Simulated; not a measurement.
# Calculations on Li₁₆Cu

## 1. Relaxation

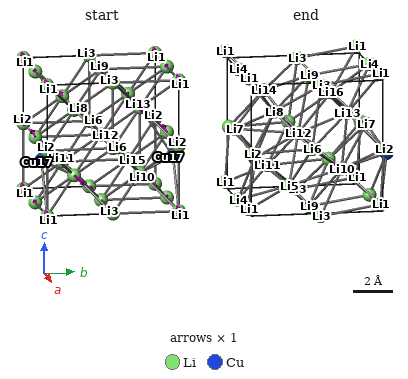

The structure of a defect cell of composition Li16Cu before (left) and after (right) a relaxation, at one scale. The purple arrows give the displacements, at their true length.

A ball-and-stick model of the cell of the calculation, reduced to other axes, seen slightly off an axis. Lengths and directions refer to the drawn axes.

It is an interstitial Cu in bcc Li. The run was meant to prepare an end point of a later path (interstitial hop) calculation, from a guessed geometry; whether the relaxed structure still is that end point isn't judged here.

Computed with an electronic-structure code, DFT PBEsol, scalar-relativistic, plane waves, PAW.

The input:
```yaml
crystal:
  lattice:
    - [6.98, 0.0, 0.0]
    - [0.0, 6.98, 0.0]
    - [0.0, 0.0, 6.98]
  atoms:
    - { symbol: Li, position: [0.0, 0.0, 0.0] }
    - { symbol: Li, position: [0.5, 0.0, 0.0] }
    - { symbol: Li, position: [0.0, 0.5, 0.0] }
    - { symbol: Li, position: [0.0, 0.0, 0.5] }
    - { symbol: Li, position: [0.25, 0.25, 0.25] }
    - { symbol: Li, position: [0.5, 0.5, 0.0] }
    - { symbol: Li, position: [0.5, 0.0, 0.5] }
    - { symbol: Li, position: [0.75, 0.25, 0.25] }
    - { symbol: Li, position: [0.0, 0.5, 0.5] }
    - { symbol: Li, position: [0.25, 0.75, 0.25] }
    - { symbol: Li, position: [0.25, 0.25, 0.75] }
    - { symbol: Li, position: [0.5, 0.5, 0.5] }
    - { symbol: Li, position: [0.75, 0.75, 0.25] }
    - { symbol: Li, position: [0.75, 0.25, 0.75] }
    - { symbol: Li, position: [0.25, 0.75, 0.75] }
    - { symbol: Li, position: [0.75, 0.75, 0.75] }
    - { symbol: Cu, position: [0.3724508, 0.0012558, 0.2507923] }
basis:
  ecutwfc: 420.0
kpoints:
  mp_grid: { grid: [4, 4, 4] }
hamiltonian:
  xc: pbesol
scf:
  occupations: { method: fermi_dirac, width: 0.05 }
  lower_state_search: "off"
relax:
  f_tol: 0.03
  max_steps: 60
  adjacent_minimum: "off"
```

Command:
```bash
dft run input.yaml --threads 4 --pin off --max-ram 10240MiB --backend cpu --events-out ev --progress --plain --runs-dir out
```

Describe what moved and what it gained.

Over 12 accepted moves (14 points after the start) the energy falls by 1.691 eV per cell of the calculation. Largest force component: 2.1 eV/Å at the start, 0.028 eV/Å at the end. The line search rejected the trial steps at points 7, 13 of the run, counted from 0. The forces were under the threshold at step 4 (counted from 0), but the run went on from there. Li5 moves most: 0.79 Å roughly along [0 1 −1]. Largest moves by element: Li 0.79 Å, Cu 0.68 Å. The cell doesn't change. Among the contacts that change: Li5–Li7 3.022 → 4.290 Å, Li12–Cu17 3.992 → 2.995 Å, Li11–Cu17 3.986 → 3.204 Å, Li10–Cu17 1.951 → 2.544 Å. Among the angles between lasting bonds that change: Li5–Cu17–Li7 102.0° → 137.6°, Li5–Li12–Li14 109.5° → 135.8°, Li1–Cu17–Li13 133.5° → 107.2°.

Limits of the set-up: the periodic images lie only 7.0 Å apart, so the values are limited by the cell's size.

## 2. Relaxation

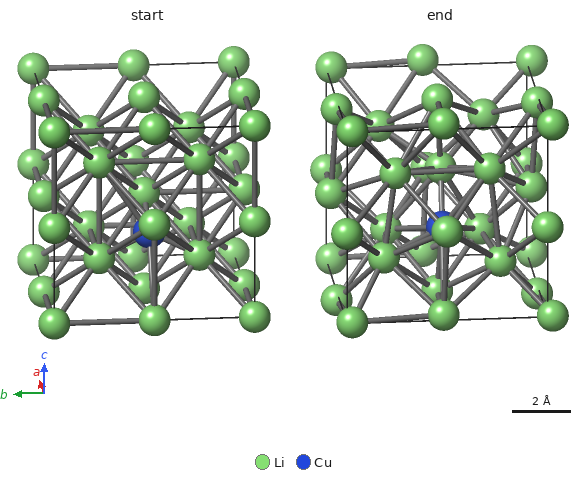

The structure of a defect cell of composition Li₁₆Cu before (left) and after (right) a relaxation, at one scale.

A ball-and-stick model of the cell of the calculation (origin shifted), seen from a free direction.

It is an interstitial Cu in bcc Li. The run was meant to prepare an end point of a later path (interstitial hop) calculation, from a guessed geometry; whether the relaxed structure still is that end point isn't judged here.

All numbers below come from DFT PBEsol, scalar-relativistic, plane waves, PAW. (plane-wave cutoff 420 eV; k-point mesh 4 × 4 × 4; occupations fermi dirac; smearing width 0.05 eV; no spin polarisation; atoms relaxed in a fixed cell; force threshold 0.03 eV/Å; at most 60 steps)

### What changed between the two?

A Li atom moves most: 0.97 Å along [3 −1 3]. By element the largest moves are Li 0.97 Å, Cu 0.72 Å. The lattice vectors keep their values. Among the contacts that change: Li–Li 3.022 → 4.096 Å, Li–Li 3.022 → 4.061 Å, Cu–Li 3.954 → 2.964 Å, Cu–Li 3.951 → 2.985 Å. Among the angles between lasting bonds that change: Li–Li–Li 109.5° → 139.4°, Li–Cu–Li 99.7° → 74.7°, Li–Cu–Li 150.3° → 128.5°. The energy falls by 1.723 eV per cell of the calculation in 11 accepted moves (13 points after the start). Largest force component: 2.4 eV/Å at the start, 0.021 eV/Å at the end. 2 steps only repeated the SCF at the same geometry. The forces were under the threshold at step 3 (counted from 0), but the run went on from there. The run took 90 s on 4 threads of INTEL(R) XEON(R) PLATINUM 8581C CPU @ 2.10GHz (Emerald Rapids), on a shared host, peak memory 1.1 GiB.

Limits of the set-up: the periodic images lie only 7.0 Å apart, so the values are limited by the cell's size.

## 3. Path

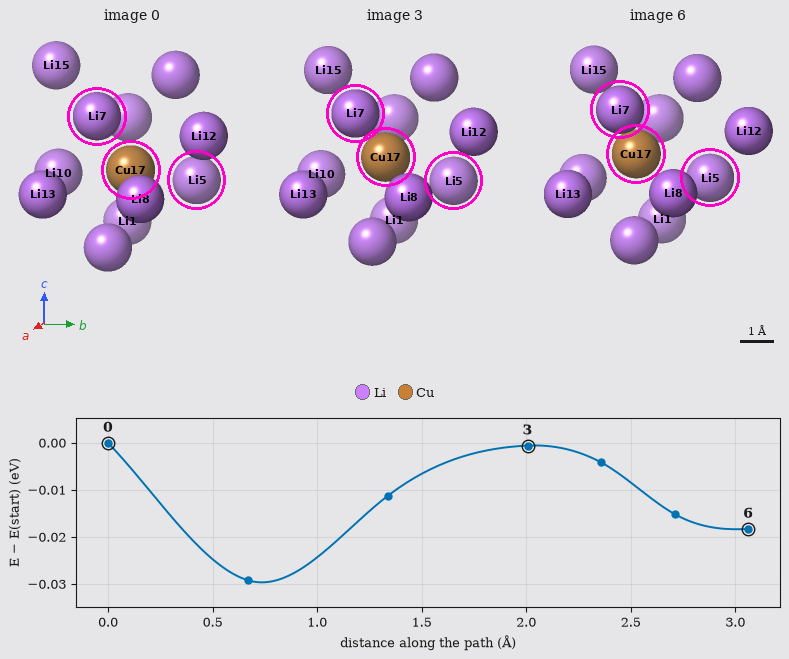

NEB run on Li with an interstitial Cu (17 atoms in the cell). Images are numbered from 0 (start) to 6 (end). A spheres-only model of the atoms within 4.0 Å of the middle of the path, seen slightly off an axis. The atoms that move most are ringed.

These are results of DFT PBEsol, scalar-relativistic, plane waves, PAW, not measurements.

The input:
```yaml
crystal:
  lattice:
    - [6.98, 0.0, 0.0]
    - [0.0, 6.98, 0.0]
    - [0.0, 0.0, 6.98]
  atoms:
    - { symbol: Li, position: [0.04851284, -0.01273826, 0.01947549] }
    - { symbol: Li, position: [0.47931356, 0.00652833, -0.02608681] }
    - { symbol: Li, position: [-0.01879083, 0.52857141, -0.00866992] }
    - { symbol: Li, position: [0.02643996, -0.01552449, 0.47444423] }
    - { symbol: Li, position: [0.1713943, 0.32894724, 0.23455478] }
    - { symbol: Li, position: [0.49559471, 0.46154919, -0.00859844] }
    - { symbol: Li, position: [0.55103936, -0.02460258, 0.56413303] }
    - { symbol: Li, position: [0.73982294, 0.2157939, 0.23851036] }
    - { symbol: Li, position: [-0.04766954, 0.52802562, 0.49397049] }
    - { symbol: Li, position: [0.2809003, 0.73511371, 0.26078586] }
    - { symbol: Li, position: [0.23297369, 0.24956995, 0.70586366] }
    - { symbol: Li, position: [0.51439459, 0.44538499, 0.49022454] }
    - { symbol: Li, position: [0.71135417, 0.77179277, 0.23622179] }
    - { symbol: Li, position: [0.79367145, 0.23422548, 0.76708563] }
    - { symbol: Li, position: [0.25844096, 0.71990703, 0.73079913] }
    - { symbol: Li, position: [0.75615267, 0.74520602, 0.77454463] }
    - { symbol: Cu, position: [0.37890567, 0.0835055, 0.30353387] }
basis:
  ecutwfc: 420.0
kpoints:
  mp_grid: { grid: [4, 4, 4] }
hamiltonian:
  xc: pbesol
scf:
  occupations: { method: fermi_dirac, width: 0.05 }
  lower_state_search: "off"
neb:
  images: 5
  f_tol: 0.05
  initial_path: idpp
  max_iterations: 80
  optimiser: fire
  spring: 10.0
  final_atoms:
    - { symbol: Li, position: [0.01597254, 0.01783986, 0.02349896] }
    - { symbol: Li, position: [0.45885924, 0.00336919, 0.0021208] }
    - { symbol: Li, position: [-0.00162098, 0.47488772, 0.00598765] }
    - { symbol: Li, position: [-0.00497204, 0.0018284, 0.46520312] }
    - { symbol: Li, position: [0.2479237, 0.29114042, 0.25517134] }
    - { symbol: Li, position: [0.47721859, 0.50332301, -0.03669484] }
    - { symbol: Li, position: [0.59222303, -0.02729911, 0.59960185] }
    - { symbol: Li, position: [0.68745836, 0.23447709, 0.25684271] }
    - { symbol: Li, position: [-0.04285901, 0.50525291, 0.48371984] }
    - { symbol: Li, position: [0.22141756, 0.71263505, 0.22657007] }
    - { symbol: Li, position: [0.24884199, 0.23397318, 0.69397955] }
    - { symbol: Li, position: [0.50697751, 0.5286476, 0.51434352] }
    - { symbol: Li, position: [0.70077755, 0.765355, 0.23648594] }
    - { symbol: Li, position: [0.76505428, 0.26317365, 0.77046987] }
    - { symbol: Li, position: [0.22969138, 0.76567449, 0.70889163] }
    - { symbol: Li, position: [0.79497951, 0.73727549, 0.80241371] }
    - { symbol: Cu, position: [0.35982245, -0.01211892, 0.36727824] }
  order_check: true
```

Command:
```bash
dft run input.yaml --threads 4 --pin off --max-ram 10240MiB --backend cpu --events-out ev --progress --plain --runs-dir out
```

Question: What happens along the path, and what is the barrier?

Answer: The Cu atom travels furthest, 0.81 Å from end to end, roughly along [−1 −3 2], on a path that bends up to 0.28 Å away from the straight line. It doesn't move alone: Li (0.61 Å), Li (0.41 Å), Li (0.50 Å), Li (0.61 Å) move with it. Relative to the start the highest point is image 0 at 0.000 eV and the end lies at −0.018 eV, but the profile dips to −0.029 eV at image 1 on the way, so there is an intermediate minimum on the way. The band converged in 22 iterations. The largest component of the band force went from 0.25 to 0.043 eV/Å.

Limits of the set-up: the periodic images lie only 7.0 Å apart, so the values are limited by the cell's size.

Cost: 19 min on 4 threads of INTEL(R) XEON(R) PLATINUM 8581C CPU @ 2.10GHz (Emerald Rapids), on a shared host, peak memory 3.8 GiB.
